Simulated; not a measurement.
Molecular dynamics of AlNH5ClO (part 1 of 5)

The run: molecular dynamics of AlNH5ClO. Method and program: RKS PBE0/6-31G*.

It belongs to a series of runs on one base structure; here: dynamics from the highest image of the converged band.

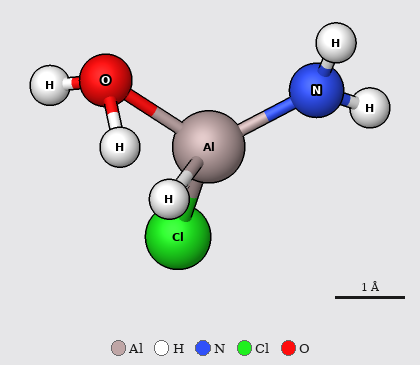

Figure 1. The starting structure (ball-and-stick view, seen at an oblique angle). Sticks mark near contacts. Bond lengths as drawn: Al–Cl 2.12 Å, Al–H 1.78 Å, Al–N 1.77 Å, Al–O 1.85 Å, H–N 1.01 Å and H–O 0.97 to 1.24 Å.

Input:
```yaml
crystal:
  periodic: [false, false, false]
  atoms:
    - { symbol: Al, position_ang: [0.037536, 0.314121, -0.073813] }
    - { symbol: H, position_ang: [-0.029976, 0.068799, 1.683597] }
    - { symbol: "N", position_ang: [1.579363, 0.03513, -0.891323] }
    - { symbol: H, position_ang: [1.702921, -0.640242, -1.632307] }
    - { symbol: H, position_ang: [2.466409, 0.428613, -0.610994] }
    - { symbol: Cl, position_ang: [-1.730191, -0.490262, -0.915698] }
    - { symbol: O, position_ang: [-0.262111, 1.988064, 0.665695] }
    - { symbol: H, position_ang: [-1.127161, 2.404255, 0.53014] }
    - { symbol: H, position_ang: [-0.252392, 1.098925, 1.535901] }
basis:
  gaussian: { orbitals: "6-31G*" }
hamiltonian:
  xc: pbe0
md:
  timestep: 0.5
  n_steps: 200
  ensemble: nve
  temperature: 100.0
  initial_velocities: maxwell_boltzmann
  seed: 7831
```

Run as:
```bash
dft run input.yaml --threads 1 --pin off --max-ram 2048MiB --backend cpu --events-out ev --progress --plain --runs-dir out
```

The program's output:
```
Engine: dft, aarch64-unknown-linux-gnu
Functional definition: PBE0
  parameter a = 0.25
  parameter kappa = 0.804
  parameter beta = 0.06672455060314922
  exchange = (1 - a)*pbe_x(kappa = kappa, mu = beta*pi^2/3) + a*exact_x
  correlation = pbe_c(beta = beta)
825 factors; integrals over basis functions are off by at most 5.0e-4 eV
mean field evaluation 1: about -22719.7865 eV, gradient 6.8e1 eV
mean field evaluation 2: about -22706.0977 eV, gradient 1.0e2 eV
mean field evaluation 4: about -22728.2817 eV, gradient 2.6e0 eV
mean field evaluation 8: about -22728.3151 eV, gradient 1.5e-1 eV
mean field evaluation 16: about -22728.3152 eV, gradient 8.1e-5 eV
mean field -22728.31517895 eV, -835.2501770210 hartree, gradient 8.1e-5 eV, S^2 0.000000; 0 other end points of the search recorded, 0 dependent functions left out
the calculation of the forces begins
reference -22728.31521147 eV, -835.2501782161 hartree; 25, 25 occupied and 53, 53 virtual orbitals, 825 factors
md step     0: t =     0.00 fs  T =   100.0 K  F+E_penalty+E_count = -22728.31517895 eV  E_kin = 0.090482 eV  conserved = -22728.22469695 eV  (25 SCF iters)
these checks for a lower state are left out or cut short: starts, cluster_reference, orbital_swaps, neighbouring_geometries, increment
825 factors; integrals over basis functions are off by at most 5.0e-4 eV
mean field -22728.31377295 eV, -835.2501253516 hartree, gradient 1.0e-5 eV, S^2 0.000000; 0 other end points of the search recorded, 0 dependent functions left out
the calculation of the forces begins
reference -22728.31380553 eV, -835.2501265489 hartree; 25, 25 occupied and 53, 53 virtual orbitals, 825 factors
md step     1: t =     0.50 fs  T =    98.5 K  F+E_penalty+E_count = -22728.31377295 eV  E_kin = 0.089105 eV  conserved = -22728.22466754 eV  (24 SCF iters)
[... from here on the SCF iterations and repeated set-up lines of each step are left out, up to the last step ...]
md step     2: t =     1.00 fs  T =    94.4 K  F+E_penalty+E_count = -22728.31003799 eV  E_kin = 0.085449 eV  conserved = -22728.22458919 eV  (24 SCF iters)
md step     3: t =     1.50 fs  T =    89.2 K  F+E_penalty+E_count = -22728.30519726 eV  E_kin = 0.080700 eV  conserved = -22728.22449688 eV  (24 SCF iters)
md step     4: t =     2.00 fs  T =    84.3 K  F+E_penalty+E_count = -22728.30068873 eV  E_kin = 0.076257 eV  conserved = -22728.22443178 eV  (24 SCF iters)
md step     5: t =     2.50 fs  T =    80.8 K  F+E_penalty+E_count = -22728.29753504 eV  E_kin = 0.073116 eV  conserved = -22728.22441863 eV  (24 SCF iters)
md step     6: t =     3.00 fs  T =    79.0 K  F+E_penalty+E_count = -22728.29595962 eV  E_kin = 0.071507 eV  conserved = -22728.22445286 eV  (24 SCF iters)
md step     7: t =     3.50 fs  T =    78.4 K  F+E_penalty+E_count = -22728.29545493 eV  E_kin = 0.070951 eV  conserved = -22728.22450416 eV  (30 SCF iters)
md step     8: t =     4.00 fs  T =    78.2 K  F+E_penalty+E_count = -22728.29524687 eV  E_kin = 0.070712 eV  conserved = -22728.22453451 eV  (30 SCF iters)
md step     9: t =     4.50 fs  T =    77.8 K  F+E_penalty+E_count = -22728.29487970 eV  E_kin = 0.070360 eV  conserved = -22728.22451930 eV  (30 SCF iters)
md step    10: t =     5.00 fs  T =    77.5 K  F+E_penalty+E_count = -22728.29460572 eV  E_kin = 0.070148 eV  conserved = -22728.22445732 eV  (29 SCF iters)
md step    11: t =     5.50 fs  T =    78.5 K  F+E_penalty+E_count = -22728.29540635 eV  E_kin = 0.071036 eV  conserved = -22728.22437058 eV  (29 SCF iters)
md step    12: t =     6.00 fs  T =    82.2 K  F+E_penalty+E_count = -22728.29865441 eV  E_kin = 0.074362 eV  conserved = -22728.22429274 eV  (30 SCF iters)
md step    13: t =     6.50 fs  T =    89.9 K  F+E_penalty+E_count = -22728.30558545 eV  E_kin = 0.081330 eV  conserved = -22728.22425535 eV  (29 SCF iters)
md step    14: t =     7.00 fs  T =   102.3 K  F+E_penalty+E_count = -22728.31680853 eV  E_kin = 0.092535 eV  conserved = -22728.22427364 eV  (29 SCF iters)
md step    15: t =     7.50 fs  T =   119.1 K  F+E_penalty+E_count = -22728.33207321 eV  E_kin = 0.107734 eV  conserved = -22728.22433947 eV  (29 SCF iters)
md step    16: t =     8.00 fs  T =   139.2 K  F+E_penalty+E_count = -22728.35040314 eV  E_kin = 0.125978 eV  conserved = -22728.22442524 eV  (29 SCF iters)
md step    17: t =     8.50 fs  T =   161.4 K  F+E_penalty+E_count = -22728.37054064 eV  E_kin = 0.146047 eV  conserved = -22728.22449331 eV  (29 SCF iters)
md step    18: t =     9.00 fs  T =   184.6 K  F+E_penalty+E_count = -22728.39151344 eV  E_kin = 0.166995 eV  conserved = -22728.22451856 eV  (28 SCF iters)
md step    19: t =     9.50 fs  T =   208.4 K  F+E_penalty+E_count = -22728.41303441 eV  E_kin = 0.188536 eV  conserved = -22728.22449826 eV  (29 SCF iters)
md step    20: t =    10.00 fs  T =   233.3 K  F+E_penalty+E_count = -22728.43553893 eV  E_kin = 0.211082 eV  conserved = -22728.22445692 eV  (29 SCF iters)
md step    21: t =    10.50 fs  T =   260.2 K  F+E_penalty+E_count = -22728.45981923 eV  E_kin = 0.235390 eV  conserved = -22728.22442938 eV  (30 SCF iters)
md step    22: t =    11.00 fs  T =   289.6 K  F+E_penalty+E_count = -22728.48647476 eV  E_kin = 0.262034 eV  conserved = -22728.22444108 eV  (29 SCF iters)
md step    23: t =    11.50 fs  T =   321.6 K  F+E_penalty+E_count = -22728.51550937 eV  E_kin = 0.291019 eV  conserved = -22728.22449081 eV  (29 SCF iters)
md step    24: t =    12.00 fs  T =   355.6 K  F+E_penalty+E_count = -22728.54632880 eV  E_kin = 0.321776 eV  conserved = -22728.22455300 eV  (29 SCF iters)
md step    25: t =    12.50 fs  T =   390.7 K  F+E_penalty+E_count = -22728.57810030 eV  E_kin = 0.353501 eV  conserved = -22728.22459885 eV  (29 SCF iters)
md step    26: t =    13.00 fs  T =   426.1 K  F+E_penalty+E_count = -22728.61017380 eV  E_kin = 0.385557 eV  conserved = -22728.22461701 eV  (29 SCF iters)
md step    27: t =    13.50 fs  T =   461.6 K  F+E_penalty+E_count = -22728.64226244 eV  E_kin = 0.417646 eV  conserved = -22728.22461661 eV  (29 SCF iters)
md step    28: t =    14.00 fs  T =   497.0 K  F+E_penalty+E_count = -22728.67432663 eV  E_kin = 0.449713 eV  conserved = -22728.22461351 eV  (30 SCF iters)
md step    29: t =    14.50 fs  T =   532.4 K  F+E_penalty+E_count = -22728.70635157 eV  E_kin = 0.481735 eV  conserved = -22728.22461688 eV  (31 SCF iters)
md step    30: t =    15.00 fs  T =   567.6 K  F+E_penalty+E_count = -22728.73821928 eV  E_kin = 0.513594 eV  conserved = -22728.22462538 eV  (30 SCF iters)
md step    31: t =    15.50 fs  T =   602.4 K  F+E_penalty+E_count = -22728.76971659 eV  E_kin = 0.545080 eV  conserved = -22728.22463669 eV  (30 SCF iters)
md step    32: t =    16.00 fs  T =   636.5 K  F+E_penalty+E_count = -22728.80057699 eV  E_kin = 0.575927 eV  conserved = -22728.22465048 eV  (30 SCF iters)
md step    33: t =    16.50 fs  T =   669.6 K  F+E_penalty+E_count = -22728.83049948 eV  E_kin = 0.605833 eV  conserved = -22728.22466634 eV  (30 SCF iters)
md step    34: t =    17.00 fs  T =   701.2 K  F+E_penalty+E_count = -22728.85917021 eV  E_kin = 0.634490 eV  conserved = -22728.22468043 eV  (30 SCF iters)
md step    35: t =    17.50 fs  T =   731.2 K  F+E_penalty+E_count = -22728.88632462 eV  E_kin = 0.661637 eV  conserved = -22728.22468804 eV  (29 SCF iters)
md step    36: t =    18.00 fs  T =   759.4 K  F+E_penalty+E_count = -22728.91181429 eV  E_kin = 0.687124 eV  conserved = -22728.22469041 eV  (29 SCF iters)
md step    37: t =    18.50 fs  T =   785.7 K  F+E_penalty+E_count = -22728.93559488 eV  E_kin = 0.710901 eV  conserved = -22728.22469402 eV  (27 SCF iters)
md step    38: t =    19.00 fs  T =   810.0 K  F+E_penalty+E_count = -22728.95762867 eV  E_kin = 0.732925 eV  conserved = -22728.22470399 eV  (29 SCF iters)
md step    39: t =    19.50 fs  T =   832.3 K  F+E_penalty+E_count = -22728.97781253 eV  E_kin = 0.753099 eV  conserved = -22728.22471393 eV  (29 SCF iters)
md step    40: t =    20.00 fs  T =   852.5 K  F+E_penalty+E_count = -22728.99607136 eV  E_kin = 0.771363 eV  conserved = -22728.22470804 eV  (29 SCF iters)
md step    41: t =    20.50 fs  T =   870.8 K  F+E_penalty+E_count = -22729.01256672 eV  E_kin = 0.787885 eV  conserved = -22728.22468171 eV  (29 SCF iters)
md step    42: t =    21.00 fs  T =   887.5 K  F+E_penalty+E_count = -22729.02772425 eV  E_kin = 0.803065 eV  conserved = -22728.22465928 eV  (29 SCF iters)
md step    43: t =    21.50 fs  T =   903.1 K  F+E_penalty+E_count = -22729.04185664 eV  E_kin = 0.817180 eV  conserved = -22728.22467677 eV  (29 SCF iters)
md step    44: t =    22.00 fs  T =   917.2 K  F+E_penalty+E_count = -22729.05464950 eV  E_kin = 0.829910 eV  conserved = -22728.22473959 eV  (30 SCF iters)
md step    45: t =    22.50 fs  T =   928.7 K  F+E_penalty+E_count = -22729.06511384 eV  E_kin = 0.840309 eV  conserved = -22728.22480462 eV  (31 SCF iters)
md step    46: t =    23.00 fs  T =   936.6 K  F+E_penalty+E_count = -22729.07223683 eV  E_kin = 0.847421 eV  conserved = -22728.22481609 eV  (30 SCF iters)
md step    47: t =    23.50 fs  T =   940.6 K  F+E_penalty+E_count = -22729.07581559 eV  E_kin = 0.851060 eV  conserved = -22728.22475521 eV  (30 SCF iters)
md step    48: t =    24.00 fs  T =   941.7 K  F+E_penalty+E_count = -22729.07674595 eV  E_kin = 0.852091 eV  conserved = -22728.22465523 eV  (30 SCF iters)
md step    49: t =    24.50 fs  T =   941.6 K  F+E_penalty+E_count = -22729.07653729 eV  E_kin = 0.851964 eV  conserved = -22728.22457328 eV  (30 SCF iters)
md step    50: t =    25.00 fs  T =   941.5 K  F+E_penalty+E_count = -22729.07644325 eV  E_kin = 0.851891 eV  conserved = -22728.22455272 eV  (30 SCF iters)
md step    51: t =    25.50 fs  T =   941.8 K  F+E_penalty+E_count = -22729.07678723 eV  E_kin = 0.852188 eV  conserved = -22728.22459901 eV  (30 SCF iters)
md step    52: t =    26.00 fs  T =   941.8 K  F+E_penalty+E_count = -22729.07686056 eV  E_kin = 0.852178 eV  conserved = -22728.22468211 eV  (30 SCF iters)
md step    53: t =    26.50 fs  T =   940.1 K  F+E_penalty+E_count = -22729.07540691 eV  E_kin = 0.850659 eV  conserved = -22728.22474783 eV  (30 SCF iters)
md step    54: t =    27.00 fs  T =   935.8 K  F+E_penalty+E_count = -22729.07145724 eV  E_kin = 0.846711 eV  conserved = -22728.22474589 eV  (30 SCF iters)
md step    55: t =    27.50 fs  T =   928.9 K  F+E_penalty+E_count = -22729.06510463 eV  E_kin = 0.840449 eV  conserved = -22728.22465606 eV  (24 SCF iters)
md step    56: t =    28.00 fs  T =   920.9 K  F+E_penalty+E_count = -22729.05779626 eV  E_kin = 0.833288 eV  conserved = -22728.22450859 eV  (25 SCF iters)
md step    57: t =    28.50 fs  T =   914.5 K  F+E_penalty+E_count = -22729.05183819 eV  E_kin = 0.827458 eV  conserved = -22728.22438005 eV  (24 SCF iters)
md step    58: t =    29.00 fs  T =   911.6 K  F+E_penalty+E_count = -22729.04920671 eV  E_kin = 0.824857 eV  conserved = -22728.22434990 eV  (23 SCF iters)
md step    59: t =    29.50 fs  T =   912.8 K  F+E_penalty+E_count = -22729.05035558 eV  E_kin = 0.825920 eV  conserved = -22728.22443589 eV  (23 SCF iters)
md step    60: t =    30.00 fs  T =   916.6 K  F+E_penalty+E_count = -22729.05396445 eV  E_kin = 0.829392 eV  conserved = -22728.22457201 eV  (23 SCF iters)
md step    61: t =    30.50 fs  T =   920.9 K  F+E_penalty+E_count = -22729.05793758 eV  E_kin = 0.833279 eV  conserved = -22728.22465895 eV  (23 SCF iters)
md step    62: t =    31.00 fs  T =   924.2 K  F+E_penalty+E_count = -22729.06090680 eV  E_kin = 0.836267 eV  conserved = -22728.22463945 eV  (24 SCF iters)
md step    63: t =    31.50 fs  T =   926.8 K  F+E_penalty+E_count = -22729.06312316 eV  E_kin = 0.838593 eV  conserved = -22728.22453050 eV  (24 SCF iters)
md step    64: t =    32.00 fs  T =   930.4 K  F+E_penalty+E_count = -22729.06623025 eV  E_kin = 0.841831 eV  conserved = -22728.22439895 eV  (24 SCF iters)
md step    65: t =    32.50 fs  T =   937.1 K  F+E_penalty+E_count = -22729.07223776 eV  E_kin = 0.847918 eV  conserved = -22728.22431936 eV  (24 SCF iters)
md step    66: t =    33.00 fs  T =   948.3 K  F+E_penalty+E_count = -22729.08235935 eV  E_kin = 0.858022 eV  conserved = -22728.22433751 eV  (24 SCF iters)
md step    67: t =    33.50 fs  T =   963.5 K  F+E_penalty+E_count = -22729.09629114 eV  E_kin = 0.871839 eV  conserved = -22728.22445188 eV  (23 SCF iters)
md step    68: t =    34.00 fs  T =   981.0 K  F+E_penalty+E_count = -22729.11224171 eV  E_kin = 0.887630 eV  conserved = -22728.22461207 eV  (23 SCF iters)
md step    69: t =    34.50 fs  T =   998.0 K  F+E_penalty+E_count = -22729.12773559 eV  E_kin = 0.902999 eV  conserved = -22728.22473648 eV  (29 SCF iters)
md step    70: t =    35.00 fs  T =  1012.5 K  F+E_penalty+E_count = -22729.14088030 eV  E_kin = 0.916126 eV  conserved = -22728.22475453 eV  (28 SCF iters)
md step    71: t =    35.50 fs  T =  1024.3 K  F+E_penalty+E_count = -22729.15143071 eV  E_kin = 0.926773 eV  conserved = -22728.22465729 eV  (28 SCF iters)
md step    72: t =    36.00 fs  T =  1034.9 K  F+E_penalty+E_count = -22729.16088430 eV  E_kin = 0.936365 eV  conserved = -22728.22451946 eV  (30 SCF iters)
md step    73: t =    36.50 fs  T =  1046.5 K  F+E_penalty+E_count = -22729.17132674 eV  E_kin = 0.946873 eV  conserved = -22728.22445357 eV  (23 SCF iters)
md step    74: t =    37.00 fs  T =  1060.1 K  F+E_penalty+E_count = -22729.18374728 eV  E_kin = 0.959229 eV  conserved = -22728.22451819 eV  (23 SCF iters)
md step    75: t =    37.50 fs  T =  1074.8 K  F+E_penalty+E_count = -22729.19716476 eV  E_kin = 0.972496 eV  conserved = -22728.22466883 eV  (30 SCF iters)
md step    76: t =    38.00 fs  T =  1088.0 K  F+E_penalty+E_count = -22729.20928355 eV  E_kin = 0.984482 eV  conserved = -22728.22480108 eV  (25 SCF iters)
md step    77: t =    38.50 fs  T =  1097.7 K  F+E_penalty+E_count = -22729.21805494 eV  E_kin = 0.993217 eV  conserved = -22728.22483751 eV  (30 SCF iters)
md step    78: t =    39.00 fs  T =  1103.1 K  F+E_penalty+E_count = -22729.22287308 eV  E_kin = 0.998100 eV  conserved = -22728.22477348 eV  (29 SCF iters)
md step    79: t =    39.50 fs  T =  1105.2 K  F+E_penalty+E_count = -22729.22468607 eV  E_kin = 1.000025 eV  conserved = -22728.22466110 eV  (29 SCF iters)
md step    80: t =    40.00 fs  T =  1105.9 K  F+E_penalty+E_count = -22729.22521256 eV  E_kin = 1.000645 eV  conserved = -22728.22456758 eV  (29 SCF iters)
md step    81: t =    40.50 fs  T =  1106.7 K  F+E_penalty+E_count = -22729.22589562 eV  E_kin = 1.001355 eV  conserved = -22728.22454039 eV  (31 SCF iters)
md step    82: t =    41.00 fs  T =  1108.0 K  F+E_penalty+E_count = -22729.22715322 eV  E_kin = 1.002565 eV  conserved = -22728.22458859 eV  (30 SCF iters)
md step    83: t =    41.50 fs  T =  1109.1 K  F+E_penalty+E_count = -22729.22822712 eV  E_kin = 1.003545 eV  conserved = -22728.22468177 eV  (30 SCF iters)
md step    84: t =    42.00 fs  T =  1108.4 K  F+E_penalty+E_count = -22729.22767109 eV  E_kin = 1.002910 eV  conserved = -22728.22476070 eV  (30 SCF iters)
md step    85: t =    42.50 fs  T =  1104.7 K  F+E_penalty+E_count = -22729.22427867 eV  E_kin = 0.999511 eV  conserved = -22728.22476734 eV  (30 SCF iters)
md step    86: t =    43.00 fs  T =  1097.8 K  F+E_penalty+E_count = -22729.21796682 eV  E_kin = 0.993281 eV  conserved = -22728.22468589 eV  (30 SCF iters)
md step    87: t =    43.50 fs  T =  1089.1 K  F+E_penalty+E_count = -22729.20998915 eV  E_kin = 0.985423 eV  conserved = -22728.22456639 eV  (30 SCF iters)
md step    88: t =    44.00 fs  T =  1080.5 K  F+E_penalty+E_count = -22729.20216258 eV  E_kin = 0.977669 eV  conserved = -22728.22449383 eV  (29 SCF iters)
md step    89: t =    44.50 fs  T =  1073.2 K  F+E_penalty+E_count = -22729.19559194 eV  E_kin = 0.971075 eV  conserved = -22728.22451707 eV  (29 SCF iters)
md step    90: t =    45.00 fs  T =  1066.9 K  F+E_penalty+E_count = -22729.18994395 eV  E_kin = 0.965338 eV  conserved = -22728.22460612 eV  (30 SCF iters)
md step    91: t =    45.50 fs  T =  1060.1 K  F+E_penalty+E_count = -22729.18388857 eV  E_kin = 0.959205 eV  conserved = -22728.22468351 eV  (30 SCF iters)
md step    92: t =    46.00 fs  T =  1051.7 K  F+E_penalty+E_count = -22729.17625357 eV  E_kin = 0.951562 eV  conserved = -22728.22469181 eV  (30 SCF iters)
md step    93: t =    46.50 fs  T =  1041.4 K  F+E_penalty+E_count = -22729.16691057 eV  E_kin = 0.942282 eV  conserved = -22728.22462871 eV  (25 SCF iters)
md step    94: t =    47.00 fs  T =  1030.4 K  F+E_penalty+E_count = -22729.15683571 eV  E_kin = 0.932300 eV  conserved = -22728.22453563 eV  (30 SCF iters)
md step    95: t =    47.50 fs  T =  1020.1 K  F+E_penalty+E_count = -22729.14748122 eV  E_kin = 0.923015 eV  conserved = -22728.22446609 eV  (23 SCF iters)
md step    96: t =    48.00 fs  T =  1011.8 K  F+E_penalty+E_count = -22729.13994032 eV  E_kin = 0.915483 eV  conserved = -22728.22445696 eV  (23 SCF iters)
md step    97: t =    48.50 fs  T =  1005.6 K  F+E_penalty+E_count = -22729.13436202 eV  E_kin = 0.909849 eV  conserved = -22728.22451269 eV  (23 SCF iters)
md step    98: t =    49.00 fs  T =  1000.5 K  F+E_penalty+E_count = -22729.12988496 eV  E_kin = 0.905283 eV  conserved = -22728.22460148 eV  (23 SCF iters)
md step    99: t =    49.50 fs  T =   995.2 K  F+E_penalty+E_count = -22729.12514484 eV  E_kin = 0.900477 eV  conserved = -22728.22466742 eV  (24 SCF iters)
md step   100: t =    50.00 fs  T =   988.6 K  F+E_penalty+E_count = -22729.11914345 eV  E_kin = 0.894482 eV  conserved = -22728.22466181 eV  (23 SCF iters)
md step   101: t =    50.50 fs  T =   980.7 K  F+E_penalty+E_count = -22729.11198123 eV  E_kin = 0.887399 eV  conserved = -22728.22458210 eV  (23 SCF iters)
md step   102: t =    51.00 fs  T =   973.0 K  F+E_penalty+E_count = -22729.10486860 eV  E_kin = 0.880382 eV  conserved = -22728.22448677 eV  (24 SCF iters)
md step   103: t =    51.50 fs  T =   966.8 K  F+E_penalty+E_count = -22729.09923606 eV  E_kin = 0.874782 eV  conserved = -22728.22445385 eV  (23 SCF iters)
md step   104: t =    52.00 fs  T =   962.7 K  F+E_penalty+E_count = -22729.09557611 eV  E_kin = 0.871066 eV  conserved = -22728.22451021 eV  (24 SCF iters)
md step   105: t =    52.50 fs  T =   959.8 K  F+E_penalty+E_count = -22729.09304389 eV  E_kin = 0.868437 eV  conserved = -22728.22460705 eV  (23 SCF iters)
md step   106: t =    53.00 fs  T =   956.6 K  F+E_penalty+E_count = -22729.09017493 eV  E_kin = 0.865506 eV  conserved = -22728.22466849 eV  (23 SCF iters)
md step   107: t =    53.50 fs  T =   952.0 K  F+E_penalty+E_count = -22729.08601591 eV  E_kin = 0.861358 eV  conserved = -22728.22465749 eV  (23 SCF iters)
md step   108: t =    54.00 fs  T =   946.2 K  F+E_penalty+E_count = -22729.08070944 eV  E_kin = 0.856117 eV  conserved = -22728.22459219 eV  (23 SCF iters)
md step   109: t =    54.50 fs  T =   940.2 K  F+E_penalty+E_count = -22729.07525000 eV  E_kin = 0.850732 eV  conserved = -22728.22451839 eV  (23 SCF iters)
md step   110: t =    55.00 fs  T =   935.3 K  F+E_penalty+E_count = -22729.07078692 eV  E_kin = 0.846309 eV  conserved = -22728.22447762 eV  (23 SCF iters)
md step   111: t =    55.50 fs  T =   932.2 K  F+E_penalty+E_count = -22729.06796317 eV  E_kin = 0.843472 eV  conserved = -22728.22449098 eV  (23 SCF iters)
md step   112: t =    56.00 fs  T =   930.6 K  F+E_penalty+E_count = -22729.06657574 eV  E_kin = 0.842023 eV  conserved = -22728.22455305 eV  (22 SCF iters)
md step   113: t =    56.50 fs  T =   929.5 K  F+E_penalty+E_count = -22729.06566635 eV  E_kin = 0.841035 eV  conserved = -22728.22463167 eV  (24 SCF iters)
```

Run time: the PBE0/6-31G* dynamics run behind this (9 atoms in its input) took 13 min (wall time) on one thread of Arm Neoverse V1, with a peak memory of 0.17 GiB. The host was shared, so the time is rough. The program was a development build.
